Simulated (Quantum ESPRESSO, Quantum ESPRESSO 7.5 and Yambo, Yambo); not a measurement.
# GeSe (puckered monolayer (GeS type)): G0W0 with Yambo, start to end

Aim: the G0W0 gap of GeSe (puckered monolayer (GeS type)) on PBE, step by step.

Main program and level: Quantum ESPRESSO 7.5 and Yambo 5.3.0; PBE and many-body steps on it, plane waves.

## Step 1: The starting structure

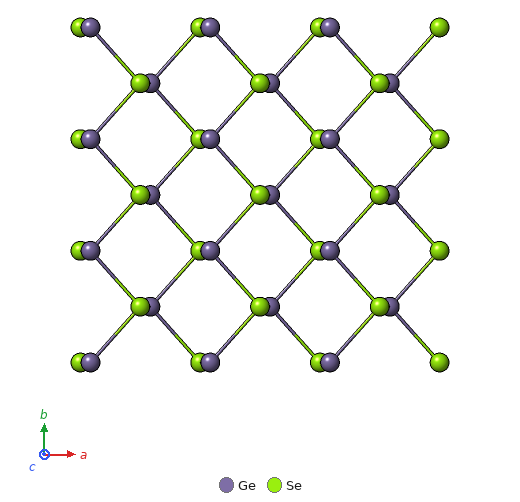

The starting structure, seen from above (germanium purple, selenium green). 3×3×1 cells are drawn. Some periodic images of atoms are drawn too.

The cell holds 4 atoms: 2 Ge and 2 Se. Cell: a = 4.264 Å, b = 3.978 Å, c = 14.000 Å, α = 90.0°, β = 90.0°, γ = 90.0°. Vacuum lies along c.

The structure was relaxed with PBE. The runs that relaxed it are not among those shown.

## Step 2: Ground state

This step: Quantum ESPRESSO 7.5; DFT, PBE, plane waves, norm-conserving pseudopotentials.

The ground-state density comes first.

Input file pw.in:

```
&control
  calculation = 'scf'
  prefix = 'x'
  outdir = 'o'
  pseudo_dir = 'pseudo'
/
&system
  ibrav = 0
  nat = 4
  ntyp = 2
  ecutwfc = 116.0
  nbnd = 52
  force_symmorphic = .true.
/
&electrons
  conv_thr = 1e-10
  electron_maxstep = 80
  mixing_beta = 0.5
/
ATOMIC_SPECIES
  Ge 72.63 Ge.upf
  Se 78.971 Se.upf
CELL_PARAMETERS angstrom
  4.2642688450 0.0000000000 0.0000000000
  0.0000000000 3.9777606120 0.0000000000
  0.0000000000 0.0000000000 14.0000000000
ATOMIC_POSITIONS crystal
  Ge 0.0923255785 0.0000000000 0.5864094126
  Se 0.5076744214 0.5000000000 0.5932777067
  Ge 0.5923255785 0.5000000000 0.4135901136
  Se 0.0076744214 0.0000000000 0.4067218195
K_POINTS automatic
  8 8 1 0 0 0
```

The run is started by

```bash
$ OMP_NUM_THREADS=1 mpirun -n 8 pw.x -nk 8 -in pw.in > pw.out
```

Log:

```text
Program PWSCF v.7.5 starts

     This program is part of the open-source Quantum ESPRESSO suite
     for quantum simulation of materials; please cite
         "P. Giannozzi et al., J. Phys.:Condens. Matter 21 395502 (2009);
         "P. Giannozzi et al., J. Phys.:Condens. Matter 29 465901 (2017);
         "P. Giannozzi et al., J. Chem. Phys. 152 154105 (2020);
     in publications or presentations arising from this work. More details at
     Message from routine setup:
     using ibrav=0 with symmetry is DISCOURAGED, use correct ibrav instead

     G-vector sticks info

     bravais-lattice index     =            0
     lattice parameter (alat)  =       8.0583  a.u.
     unit-cell volume          =    1602.5362 (a.u.)^3
     number of atoms/cell      =            4
     number of atomic types    =            2
     number of electrons       =        92.00
     number of Kohn-Sham states=           52
     kinetic-energy cutoff     =     116.0000  Ry
     charge density cutoff     =     464.0000  Ry
     scf convergence threshold =      1.0E-10
     mixing beta               =       0.5000
     number of iterations used =            8  plain     mixing
     Exchange-correlation= PBE
                           (   1   4   3   4   0   0   0)

     celldm(1)=   8.058300  celldm(2)=   0.000000  celldm(3)=   0.000000
     celldm(4)=   0.000000  celldm(5)=   0.000000  celldm(6)=   0.000000

     crystal axes: (cart. coord. in units of alat)
               a(1) = (   1.000000   0.000000   0.000000 )
               a(2) = (   0.000000   0.932812   0.000000 )
               a(3) = (   0.000000   0.000000   3.283095 )

     reciprocal axes: (cart. coord. in units 2 pi/alat)
               b(1) = (  1.000000  0.000000  0.000000 )
               b(2) = (  0.000000  1.072028  0.000000 )
               b(3) = (  0.000000  0.000000  0.304591 )
     Pseudo is Norm-conserving + core correction, Zval = 22.0
     Generated using ONCVPSP code by D. R. Hamann
     Using radial grid of 1560 points,  6 beta functions with:
     Pseudo is Norm-conserving + core correction, Zval = 24.0
     Generated using ONCVPSP code by D. R. Hamann
     Using radial grid of 1214 points,  6 beta functions with:
     Ge               22.00    72.63000     Ge( 1.00)
     Se               24.00    78.97100     Se( 1.00)

      2 Sym. Ops. (no inversion) found

   Cartesian axes

     site n.     atom                  positions (alat units)
         1        Ge     tau(   1) = (   0.0923256   0.0000000   1.9252378  )
         2        Se     tau(   2) = (   0.5076744   0.4664059   1.9477871  )
         3        Ge     tau(   3) = (   0.5923256   0.4664059   1.3578557  )
         4        Se     tau(   4) = (   0.0076744   0.0000000   1.3353064  )

     number of k points=    25
                       cart. coord. in units 2pi/alat
        k(    1) = (   0.0000000   0.0000000   0.0000000), wk =   0.0312500
        k(    2) = (   0.0000000   0.1340034   0.0000000), wk =   0.0625000
        k(    3) = (   0.0000000   0.2680069   0.0000000), wk =   0.0625000
        k(    4) = (   0.0000000   0.4020103   0.0000000), wk =   0.0625000
        k(    5) = (   0.0000000  -0.5360138   0.0000000), wk =   0.0312500
        k(    6) = (   0.1250000   0.0000000   0.0000000), wk =   0.0625000
        k(    7) = (   0.1250000   0.1340034   0.0000000), wk =   0.1250000
        k(    8) = (   0.1250000   0.2680069   0.0000000), wk =   0.1250000
        k(    9) = (   0.1250000   0.4020103   0.0000000), wk =   0.1250000
        k(   10) = (   0.1250000  -0.5360138   0.0000000), wk =   0.0625000
     [... 13 further rows ...]
        k(   24) = (  -0.5000000   0.4020103   0.0000000), wk =   0.0625000
        k(   25) = (  -0.5000000  -0.5360138   0.0000000), wk =   0.0312500

     Dense  grid:   270529 G-vectors     FFT dimensions: (  60,  54, 192)

     Initial potential from superposition of free atoms

     starting charge      91.9982, renormalised to      92.0000
     Starting wfcs are   52 randomized atomic wfcs

     per-process dynamical memory:   287.1 Mb

     Self-consistent Calculation

     iteration #  1     ecut=   116.00 Ry     beta= 0.50

     Threshold (ethr) on eigenvalues was too large:
     Diagonalizing with lowered threshold

     total energy              =   -2471.67342354 Ry
     estimated scf accuracy    <       0.07379868 Ry

     iteration #  2     ecut=   116.00 Ry     beta= 0.50

     total energy              =   -2471.68790878 Ry
     estimated scf accuracy    <       0.01329288 Ry

     iteration #  3     ecut=   116.00 Ry     beta= 0.50

     total energy              =   -2471.69002720 Ry
     estimated scf accuracy    <       0.00172908 Ry

     iteration #  4     ecut=   116.00 Ry     beta= 0.50

     total energy              =   -2471.69013301 Ry
     estimated scf accuracy    <       0.00006062 Ry

     iteration #  5     ecut=   116.00 Ry     beta= 0.50

     total energy              =   -2471.69014171 Ry
     estimated scf accuracy    <       0.00001232 Ry

     iteration #  6     ecut=   116.00 Ry     beta= 0.50

     total energy              =   -2471.69014342 Ry
     estimated scf accuracy    <       0.00000160 Ry

     iteration #  7     ecut=   116.00 Ry     beta= 0.50

     total energy              =   -2471.69014360 Ry
     estimated scf accuracy    <       0.00000303 Ry

     iteration #  8     ecut=   116.00 Ry     beta= 0.50

     total energy              =   -2471.69014402 Ry
     estimated scf accuracy    <       0.00000005 Ry

     iteration #  9     ecut=   116.00 Ry     beta= 0.50

     total energy              =   -2471.69014403 Ry
     estimated scf accuracy    <          4.7E-09 Ry

     iteration # 10     ecut=   116.00 Ry     beta= 0.50

     total energy              =   -2471.69014403 Ry
     estimated scf accuracy    <          1.7E-10 Ry

     iteration # 11     ecut=   116.00 Ry     beta= 0.50

     End of self-consistent calculation

          k = 0.0000 0.0000 0.0000 ( 33753 PWs)   bands (ev):

  -206.7356-206.7356-162.5737-162.5737-146.2237-146.2237-146.2217-146.2217
  -146.1900-146.1899-109.7191-109.7191-109.7181-109.7181-109.6844-109.6844
   -46.3992 -46.3992 -46.3990 -46.3989 -46.3710 -46.3709 -46.3672 -46.3671
   -46.3586 -46.3584 -23.4419 -23.4393 -23.4367 -23.4363 -23.4202 -23.4108
   -23.4075 -23.4032 -23.4012 -23.3955 -12.9027 -11.5653  -6.1607  -4.8070
    -2.6971  -2.2651  -2.0625  -0.6824  -0.6813   0.3843   2.7706   3.9645
     4.6175   5.0035   5.2549   6.4413

          k = 0.0000 0.1340 0.0000 ( 33784 PWs)   bands (ev):

  -206.7356-206.7356-162.5737-162.5737-146.2237-146.2237-146.2217-146.2217
  -146.1900-146.1899-109.7191-109.7191-109.7181-109.7181-109.6844-109.6844
   -46.3992 -46.3992 -46.3990 -46.3988 -46.3710 -46.3709 -46.3672 -46.3671
   -46.3586 -46.3584 -23.4413 -23.4397 -23.4367 -23.4362 -23.4198 -23.4111
   -23.4076 -23.4037 -23.4008 -23.3955 -12.8075 -11.5275  -6.3791  -5.0590
    -2.7048  -2.2302  -1.9296  -0.8145  -0.2875   0.3388   2.7906   4.3043
     4.3772   4.6919   5.1437   6.0094

          k = 0.0000 0.2680 0.0000 ( 33846 PWs)   bands (ev):

  -206.7356-206.7356-162.5737-162.5737-146.2237-146.2237-146.2217-146.2217
  -146.1900-146.1899-109.7191-109.7191-109.7181-109.7181-109.6844-109.6844
   -46.3992 -46.3992 -46.3989 -46.3988 -46.3710 -46.3709 -46.3673 -46.3672
   -46.3585 -46.3584 -23.4408 -23.4406 -23.4369 -23.4351 -23.4185 -23.4119
   -23.4077 -23.4048 -23.3996 -23.3954 -12.5369 -11.4594  -6.8509  -5.7267
    -2.5490  -2.0211  -1.5999  -0.7318   0.1525   0.2336   2.9273   3.2157
     3.7645   4.4640   5.0073   5.5294

          k = 0.0000 0.4020 0.0000 ( 33830 PWs)   bands (ev):

     [... further k-points ...]

     highest occupied, lowest unoccupied level (ev):     1.1477    2.3559

!    total energy              =   -2471.69014403 Ry
     estimated scf accuracy    <          6.3E-11 Ry

     The total energy is the sum of the following terms:
     one-electron contribution =   -5647.30985943 Ry
     hartree contribution      =    2731.35774360 Ry
     xc contribution           =    -225.30286795 Ry
     ewald contribution        =     669.56483975 Ry

     convergence has been achieved in  11 iterations

     XML data file, charge density, pseudopotentials, collected wavefunctions

=------------------------------------------------------------------------------=
   JOB DONE.
=------------------------------------------------------------------------------=
```

Wall time 2.1 min (8 MPI ranks of Arm Neoverse V2, shared host); peak memory 3.4 GiB; 16 min of CPU time.

Numbers from this step:

| Property | Result |
| --- | --- |
| total energy | -33629.0576 eV |
| gap | 1.208 eV |
| k of the valence top | 0.375, 0, 0 |
| k of the conduction bottom | 0.375, 0, 0 |
| least direct gap | 1.208 eV |

The gap is direct, at (0.375, 0.000, 0.000).

## Step 3: Bands along the symmetry lines

The cheap functional maps the bands first; the places of the edges decide which points the dearer methods must see.

Input file pw.in:

```
&control
  calculation = 'bands'
  prefix = 'x'
  outdir = 'o'
  pseudo_dir = 'pseudo'
/
&system
  ibrav = 0
  nat = 4
  ntyp = 2
  ecutwfc = 116.0
  nbnd = 52
  force_symmorphic = .true.
/
&electrons
  conv_thr = 1e-9
  electron_maxstep = 80
  diago_full_acc = .true.
  diago_thr_init = 5e-6
/
ATOMIC_SPECIES
  Ge 72.63 Ge.upf
  Se 78.971 Se.upf
CELL_PARAMETERS angstrom
  4.2642688450 0.0000000000 0.0000000000
  0.0000000000 3.9777606120 0.0000000000
  0.0000000000 0.0000000000 14.0000000000
ATOMIC_POSITIONS crystal
  Ge 0.0923255785 0.0000000000 0.5864094126
  Se 0.5076744214 0.5000000000 0.5932777067
  Ge 0.5923255785 0.5000000000 0.4135901136
  Se 0.0076744214 0.0000000000 0.4067218195
K_POINTS crystal
  33
  0.00000000 0.00000000 0.00000000 1
  0.06250000 0.00000000 0.00000000 1
  0.12500000 0.00000000 0.00000000 1
  0.18750000 0.00000000 0.00000000 1
  0.25000000 0.00000000 0.00000000 1
  0.31250000 0.00000000 0.00000000 1
  0.37500000 0.00000000 0.00000000 1
  0.43750000 0.00000000 0.00000000 1
  0.50000000 0.00000000 0.00000000 1
  0.50000000 0.06250000 0.00000000 1
  0.50000000 0.12500000 0.00000000 1
  0.50000000 0.18750000 0.00000000 1
  0.50000000 0.25000000 0.00000000 1
  0.50000000 0.31250000 0.00000000 1
  0.50000000 0.37500000 0.00000000 1
  0.50000000 0.43750000 0.00000000 1
  0.50000000 0.50000000 0.00000000 1
  0.43750000 0.50000000 0.00000000 1
  0.37500000 0.50000000 0.00000000 1
  0.31250000 0.50000000 0.00000000 1
  0.25000000 0.50000000 0.00000000 1
  0.18750000 0.50000000 0.00000000 1
  0.12500000 0.50000000 0.00000000 1
  0.06250000 0.50000000 0.00000000 1
  0.00000000 0.50000000 0.00000000 1
  0.00000000 0.43750000 0.00000000 1
  0.00000000 0.37500000 0.00000000 1
  0.00000000 0.31250000 0.00000000 1
  0.00000000 0.25000000 0.00000000 1
  0.00000000 0.18750000 0.00000000 1
  0.00000000 0.12500000 0.00000000 1
  0.00000000 0.06250000 0.00000000 1
  0.00000000 0.00000000 0.00000000 1
```

Log:

```text
[banner, memory and clock lines left out]
Program PWSCF v.7.5 starts

     Atomic positions and unit cell read from directory:
     o/x.save/

     Message from routine setup:
     using ibrav=0 with symmetry is DISCOURAGED, use correct ibrav instead

     G-vector sticks info

     bravais-lattice index     =            0
     lattice parameter (alat)  =       8.0583  a.u.
     unit-cell volume          =    1602.5362 (a.u.)^3
     number of atoms/cell      =            4
     number of atomic types    =            2
     number of electrons       =        92.00
     number of Kohn-Sham states=           52
     kinetic-energy cutoff     =     116.0000  Ry
     charge density cutoff     =     464.0000  Ry
     Exchange-correlation= PBE
                           (   1   4   3   4   0   0   0)

     celldm(1)=   8.058300  celldm(2)=   0.000000  celldm(3)=   0.000000
     celldm(4)=   0.000000  celldm(5)=   0.000000  celldm(6)=   0.000000

     crystal axes: (cart. coord. in units of alat)
               a(1) = (   1.000000   0.000000   0.000000 )
               a(2) = (   0.000000   0.932812   0.000000 )
               a(3) = (   0.000000   0.000000   3.283095 )

     reciprocal axes: (cart. coord. in units 2 pi/alat)
               b(1) = (  1.000000  0.000000  0.000000 )
               b(2) = (  0.000000  1.072028  0.000000 )
               b(3) = (  0.000000  0.000000  0.304591 )
     Pseudo is Norm-conserving + core correction, Zval = 22.0
     Generated using ONCVPSP code by D. R. Hamann
     Using radial grid of 1560 points,  6 beta functions with:
     Pseudo is Norm-conserving + core correction, Zval = 24.0
     Generated using ONCVPSP code by D. R. Hamann
     Using radial grid of 1214 points,  6 beta functions with:
     Ge               22.00    72.63000     Ge( 1.00)
     Se               24.00    78.97100     Se( 1.00)

      2 Sym. Ops. (no inversion) found

   Cartesian axes

     site n.     atom                  positions (alat units)
         1        Ge     tau(   1) = (   0.0923256   0.0000000   1.9252378  )
         2        Se     tau(   2) = (   0.5076744   0.4664059   1.9477871  )
         3        Ge     tau(   3) = (   0.5923256   0.4664059   1.3578557  )
         4        Se     tau(   4) = (   0.0076744   0.0000000   1.3353064  )

     number of k points=    33
                       cart. coord. in units 2pi/alat
        k(    1) = (   0.0000000   0.0000000   0.0000000), wk =   0.0606061
        k(    2) = (   0.0625000   0.0000000   0.0000000), wk =   0.0606061
        k(    3) = (   0.1250000   0.0000000   0.0000000), wk =   0.0606061
[...]
[... 21 further rows ...]
        k(   32) = (   0.0000000   0.0670017   0.0000000), wk =   0.0606061
        k(   33) = (   0.0000000   0.0000000   0.0000000), wk =   0.0606061

     Dense  grid:   270529 G-vectors     FFT dimensions: (  60,  54, 192)

     The potential is recalculated from file :
     o/x.save/charge-density

     Starting wfcs are   52 randomized atomic wfcs

     Band Structure Calculation

     End of band structure calculation

          k = 0.0000 0.0000 0.0000 ( 33753 PWs)   bands (ev):

  -206.7356-206.7355-162.5736-162.5736-146.2237-146.2237-146.2217-146.2216
  -146.1900-146.1899-109.7190-109.7190-109.7181-109.7180-109.6843-109.6843
   -46.3992 -46.3991 -46.3990 -46.3988 -46.3710 -46.3709 -46.3672 -46.3671
   -46.3586 -46.3583 -23.4418 -23.4392 -23.4367 -23.4362 -23.4201 -23.4107
   -23.4074 -23.4031 -23.4011 -23.3954 -12.9026 -11.5653  -6.1607  -4.8070
[...]
4.6175   5.0035   5.2550   6.4413

          k = 0.0625 0.0000 0.0000 ( 33745 PWs)   bands (ev):

  -206.7356-206.7355-162.5736-162.5736-146.2237-146.2237-146.2217-146.2216
[...]
4.5097   5.0333   5.1180   6.3575

          k = 0.1250 0.0000 0.0000 ( 33755 PWs)   bands (ev):

[...]
4.2016   4.7713   5.1247   6.0036

[...]
k = 0.0000 0.0670 0.0000 ( 33789 PWs)   bands (ev):

[...]
4.5661   5.0331   5.0807   6.3501

          k = 0.0000 0.0000 0.0000 ( 33753 PWs)   bands (ev):

  -206.7356-206.7355-162.5736-162.5736-146.2237-146.2237-146.2217-146.2216
  -146.1900-146.1899-109.7190-109.7190-109.7181-109.7180-109.6843-109.6843
[...]
-23.4074 -23.4031 -23.4011 -23.3954 -12.9026 -11.5653  -6.1607  -4.8070
    -2.6970  -2.2651  -2.0624  -0.6823  -0.6812   0.3844   2.7706   3.9646
     4.6175   5.0035   5.2550   6.3671

     XML data file, pseudopotentials, collected wavefunctions
```

It took 32 s on 8 MPI ranks; peak memory 2.6 GiB; 4.3 min of CPU time.

This step gave:

* gap: 1.208 eV
* k of the valence top: 0.375, 0, 0
* k of the conduction bottom: 0, 0.4375, 0
* least direct gap: 1.208 eV

The gap is 1.208 eV, as in the run before at this level.

Electronic bands along the path, in eV, zero at the top of the highest filled band:

```
point  band 43  band 44  band 45  band 46  band 47  band 48  band 49  band 50
    Γ    -3.21    -1.83    -1.83    -0.76     1.62     2.82     3.47     3.86
    X    -1.95    -1.95    -0.44    -0.44     1.58     1.58     2.26     2.26
    S    -3.67    -3.67    -1.82    -1.82     3.18     3.18     5.09     5.09
    Y    -2.12    -2.12    -0.81    -0.81     1.46     1.46     1.87     1.87
    Γ    -3.21    -1.83    -1.83    -0.76     1.62     2.82     3.47     3.86
```

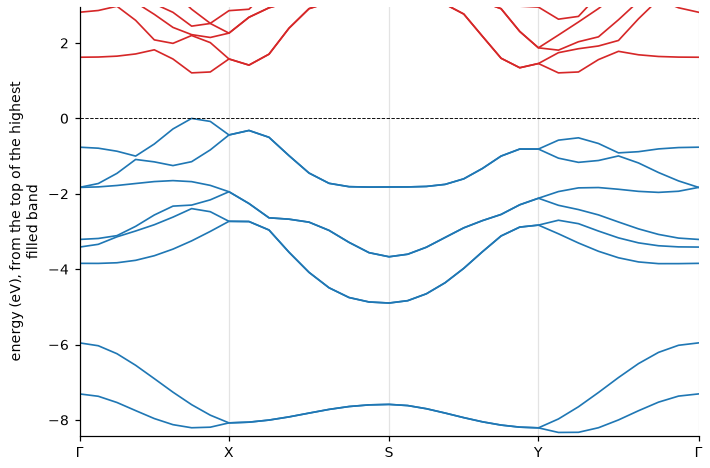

Electronic bands along the path; lines of filled and empty bands in two colours.

(Continued in part 2 of 3.)

[Paths, hosts, dates, memory and timing lines, banners, echoed tables and standing remarks are left out of the program output.]

[Logs are printed without paths, hosts, clocks, repeated set-up lines and the standing remarks that a program may print on its own settings, such as how far it seeks lower states.]

[Runs of the session that timed out or met a known fault of the program may be left out.]

[Hosts, paths, dates, database ids (printed as entryN), source tags and the programs' standing remarks are cut or masked in the printed files.]
